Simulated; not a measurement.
# States layer by layer in B/Ru(0001)

The density of states of B/Ru(0001), projected onto the atoms of each layer (PBE, 6 × 6 k-points in the plane). Symbols along the top name the layers, the dashed line is the Fermi level. The brightest or darkest 1 % of values share one colour.

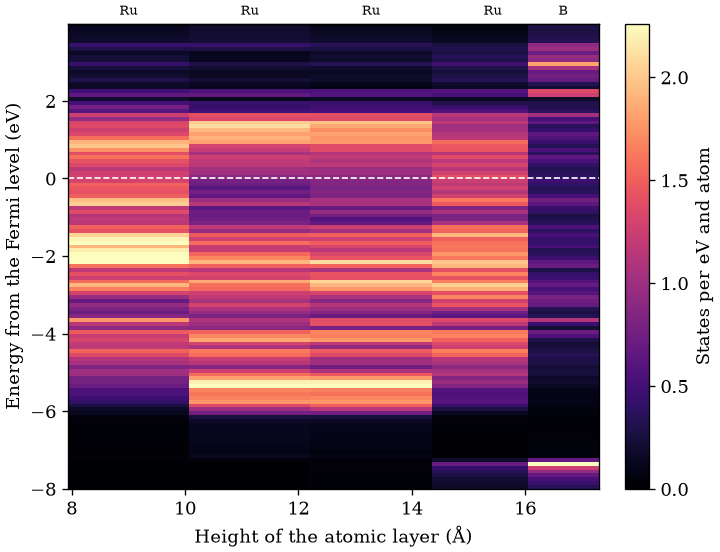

Within 1 eV of the Fermi level the Ru layer at 9.0 Å has the most states, 1.49 per eV and atom, and the B layer at 16.7 Å (one atom a cell, where full layers have four) the fewest, 0.45. There is one B atom to 25.3 Å² of surface. B sits on the upper face alone, in fcc hollows; whether it would rather sit elsewhere isn't told here. The lower face is bare.

Unless a measurement is named, the values are calculated.

Cost of the run (relaxation of atoms and DOS, PBE, BRu16, 17 atoms, k-mesh 6×6×1, cutoff 420 eV): 2.5 min of wall time on 4 threads of Arm Neoverse V1, shared host.
